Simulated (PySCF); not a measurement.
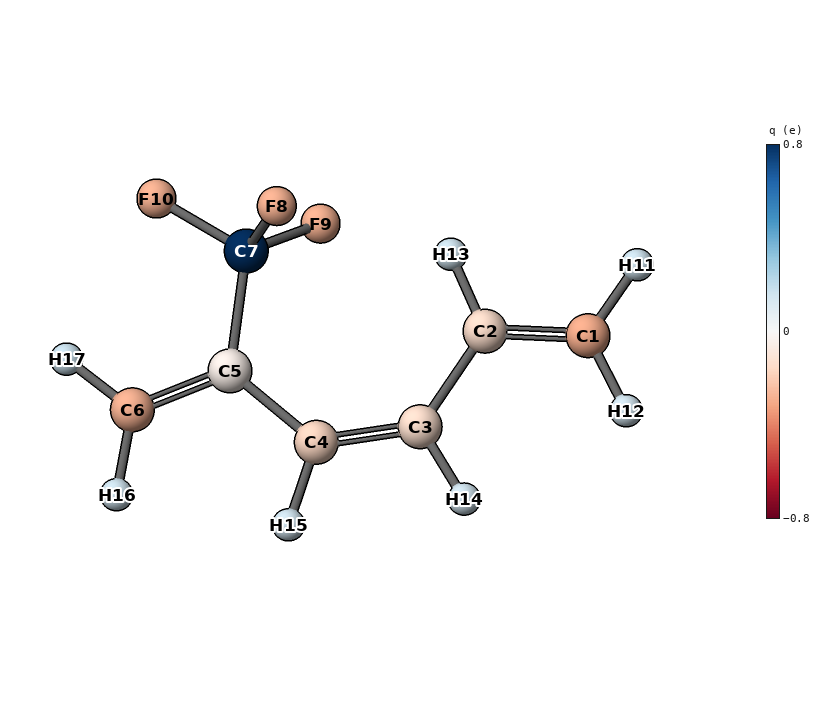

Atoms are coloured by their IAO charges. Computed geometry: GFN2-xTB optimisation. No frequency run is at hand to confirm it as a minimum. Level of theory: PBE0/pcSseg-1, gas phase (PySCF 2.14.0).

Give the IAO charges atom by atom.

```json
{"atom": "C1", "value (e)": "−0.29"}
{"atom": "C2", "value (e)": "−0.14"}
{"atom": "C3", "value (e)": "−0.13"}
{"atom": "C4", "value (e)": "−0.16"}
{"atom": "C5", "value (e)": "−0.05"}
{"atom": "C6", "value (e)": "−0.28"}
{"atom": "C7", "value (e)": "0.80"}
{"atom": "F8", "value (e)": "−0.28"}
{"atom": "F9", "value (e)": "−0.28"}
{"atom": "F10", "value (e)": "−0.28"}
{"atom": "H11", "value (e)": "0.16"}
{"atom": "H12", "value (e)": "0.15"}
{"atom": "H13", "value (e)": "0.16"}
{"atom": "H14", "value (e)": "0.15"}
{"atom": "H15", "value (e)": "0.15"}
{"atom": "H16", "value (e)": "0.16"}
{"atom": "H17", "value (e)": "0.17"}
```

Run time: the PBE0/pcSseg-1 NMR shielding run behind this (17 atoms in its input) needed 81 s on one thread of Arm Neoverse N1, with a peak memory of 0.94 GiB. The host was shared with other jobs.
